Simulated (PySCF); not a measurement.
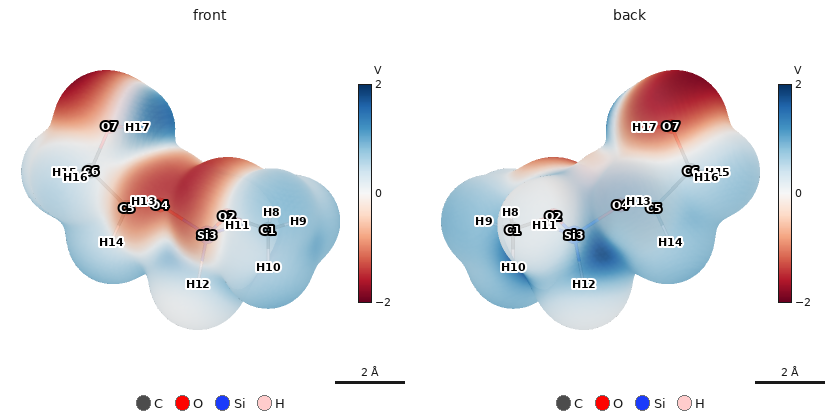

Figure. C₃H₁₀O₃Si (SMILES CO[SiH2]OCCO). The electrostatic potential painted on the density surface at 0.002 e/bohr³, seen from the front and from behind; red is negative and blue positive.

Geometry: GFN2-xTB.

Method: PBE0/pcSseg-1, SCF density, gas phase, non-relativistic (PySCF).

```yaml
atoms:
  - { symbol: C, position_ang: [3.2629, 0.7342, 0.4247] }
  - { symbol: O, position_ang: [1.8815, 0.5895, 0.4889] }
  - { symbol: Si, position_ang: [1.0095, -0.5001, -0.3167] }
  - { symbol: O, position_ang: [-0.4517, -0.1207, 0.2480] }
  - { symbol: C, position_ang: [-1.6463, -0.7598, -0.0854] }
  - { symbol: C, position_ang: [-2.7932, -0.0078, 0.5908] }
  - { symbol: O, position_ang: [-2.8747, 1.3136, 0.1308] }
  - { symbol: H, position_ang: [3.5572, 1.5049, 1.1372] }
  - { symbol: H, position_ang: [3.5771, 1.0324, -0.5784] }
  - { symbol: H, position_ang: [3.7668, -0.2016, 0.6775] }
  - { symbol: H, position_ang: [1.0954, -0.3192, -1.7695] }
  - { symbol: H, position_ang: [1.3858, -1.8768, 0.0199] }
  - { symbol: H, position_ang: [-1.7836, -0.7494, -1.1724] }
  - { symbol: H, position_ang: [-1.6253, -1.8030, 0.2480] }
  - { symbol: H, position_ang: [-3.7471, -0.4853, 0.3580] }
  - { symbol: H, position_ang: [-2.6346, -0.0282, 1.6786] }
  - { symbol: H, position_ang: [-1.9869, 1.6894, 0.1967] }
```

Where is the surface potential most negative and most positive?

Answer. The most negative region (about −1.8 V, or −42 kcal/mol for a unit charge) lies over O7, the most positive (about +1.7 V, or +39 kcal/mol for a unit charge) over Si3. O7 is a likely acceptor of a hydrogen bond.

How polar is the molecule by this calculation?

Answer. Its dipole moment is 2.87 D.

Run time: the PBE0/pcSseg-1 NMR shielding run behind this (17 atoms in its input) needed 26 s on one thread of Arm Neoverse V2, with a peak memory of 0.8 GiB. The host was shared, so the time is rough.
